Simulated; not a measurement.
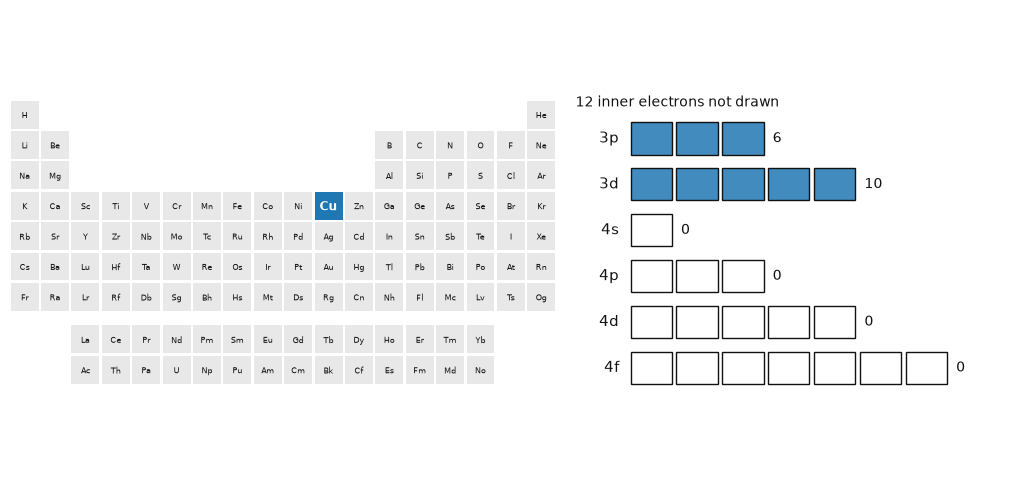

Figure 1. Left, the place of copper in the periodic table; right, the outer shells as the input fills them: a box for each of the 2l + 1 orbitals, shaded by the share of the shell that is filled, with the electron count at the right.

# Run report: Cu⁺, atomic calculation

System: the copper ion Cu⁺ in the configuration [Ar] 3d10.
Method: scalar-relativistic Kohn-Sham, LDA (Slater exchange, Perdew-Wang correlation), spin-unpolarised, spherical densities, finite nucleus (the in-house radial solver).

## Input file
```
Z 29
configuration [Ar] 3d10 4s0 4p0 4d0 4f0
relativity scalar-relativistic
functional lda,pw
spin unpolarised
nucleus finite rms 3.8823 fm
c 137.035999084
```

Energies in input and log are in hartree, lengths in bohr (the nuclear radius in fm).

## Output
```
1s      1   2.0000        -324.93640086
2s      1   2.0000         -39.27821622
2p      1   6.0000         -33.98871656
3s      1   2.0000          -4.51410761
3p      1   6.0000          -2.96742839
3d      1  10.0000          -0.51474253
4s      1   0.0000          -0.44655892
4p      1   0.0000          -0.24354643
4d      1   0.0000          -0.07039665
4f      1   0.0000          -0.03198957
Etot -1651.9464955332069
Ekin 1675.8130285677298
Encl -3971.6138908817566
Eh 708.5907173840684
Exc -64.73635060324847
err 3.744556881515033e-09
it 17
```

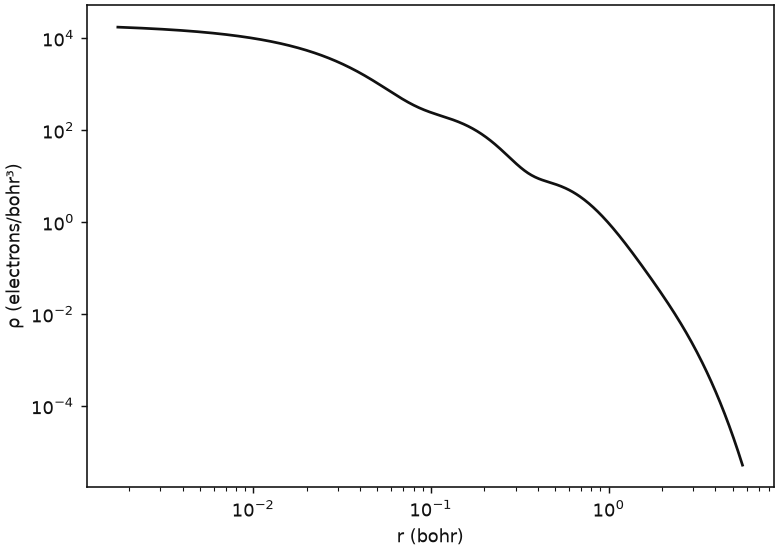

Figure 2. The electron density ρ(r) on a logarithmic scale. The density falls from 17000 electrons/bohr³ at the inner end (r = 0.0017 bohr) to 0.001 at r = 3.31 bohr, a common measure of the size of an atom or ion. The highest occupied orbital, 3d (⟨r⟩ = 1.01 bohr, −14.0 eV), is also the most diffuse and sets the fall-off far out: over the last part drawn ln ρ falls by 2.2 per bohr, against 2√(−2ε) = 2.0 for the pure exponential. The steps in the slope mark the shells; the radial density has its minima at 0.079 and 0.38 bohr.

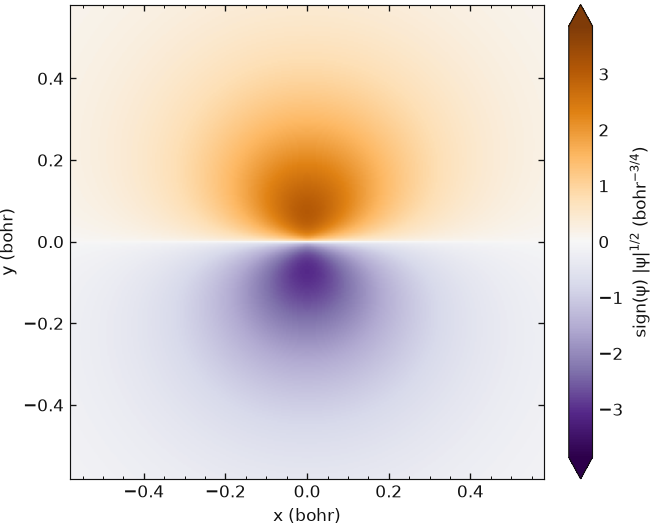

Figure 3. The 2p(y) orbital. The radial function comes from the spherical calculation and is multiplied by a real spherical harmonic; the overall sign is chosen so that the largest lobe of P(r) is positive; at the scalar-relativistic level it is the large component. In the xy plane through the nucleus, the colour gives the signed square root of ψ. It has the nodal plane xz and no radial node. The maximum of P² lies at 0.158 bohr, ⟨r⟩ = 0.207 bohr, 90 % of the charge lies within 0.338 bohr, and the eigenvalue is −924.9 eV, with 6 electrons in the shell.

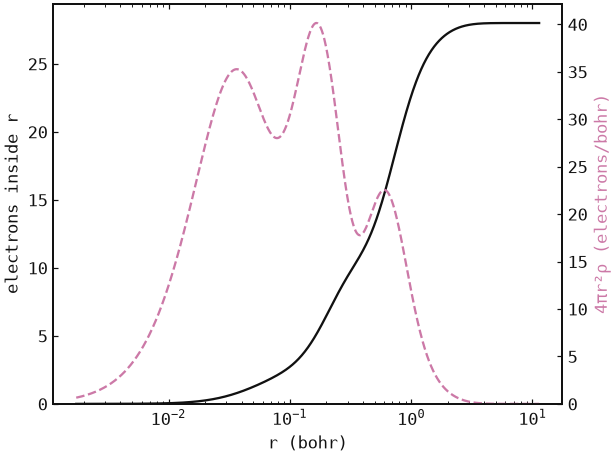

Figure 4. The number of electrons inside radius r (solid) and the radial density 4πr²ρ (dashed). The count levels off at 28 electrons. Half of them lie within 0.537 bohr, 90 % within 1.31 bohr and 99 % within 2.58 bohr. The radial density has minima at 0.0786 and 0.377 bohr, where the count stands at 2.1 and 10.9; these part the shells that the density resolves.

## Summary

| quantity | value |
| --- | --- |
| outcome | converged |
| total energy | −1651.9465 hartree |
| kinetic energy | 1675.8130 hartree |
| electron–nucleus energy | −3971.6139 hartree |
| Hartree energy | 708.590717 hartree |
| exchange–correlation energy | −64.736351 hartree |
| radius at density 0.001 e/bohr³ | 3.31 bohr |
| SCF iterations | 17 |
| hardware | 1 CPU thread, shared host |
| wall time | 2 s |
